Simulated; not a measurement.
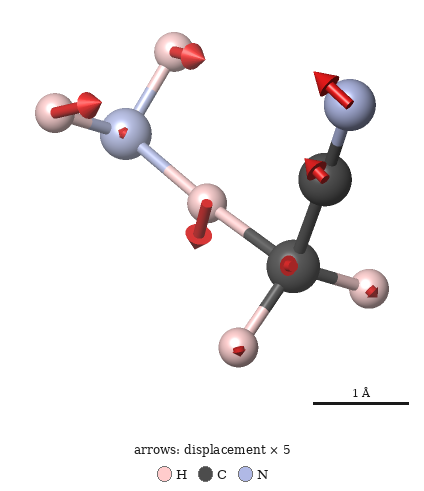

A constrained relaxation of C2H5N2 (multiplicity 2). The starting structure is drawn; red arrows show the displacements, 5 times their true length. The two geometries are superimposed by the best rigid fit.

A ball-and-stick model, seen from a free direction.

The reaction that was planned forms H1–N5 and breaks H1–C2 (atoms numbered from 1 in input order).

These are results of UKS PBE0-D4/def2-SVP, not measurements. Settings: held fixed: the distance between atoms 1 (H) and 5 (N), the distance between atoms 1 (H) and 2 (C), counting from 1; force threshold 0.04 eV/Å; at most 150 steps.

Q: Describe the change and its energy.

A: The largest move after the best rigid fit is that of an H atom, 0.16 Å. Largest moves by element: H 0.16 Å, N 0.11 Å, C 0.07 Å. Near-neighbour distances that change, for instance: C–C 1.396 → 1.426 Å, C–H 1.083 → 1.097 Å, H–N 1.017 → 1.029 Å, C–N 1.152 → 1.162 Å. Bond angles that change, for instance: C–H–N 175.0° → 163.4°, H–N–H 106.9° → 102.9°, H–C–C 105.6° → 109.3°. The energy falls by 7.38 kJ/mol in 4 geometry steps. Largest force component left free by the constraints: 1.4 eV/Å at the start, 0.0071 eV/Å at the end. Cost: 7.5 s on 4 threads of Arm Neoverse V1, with other jobs on the host.
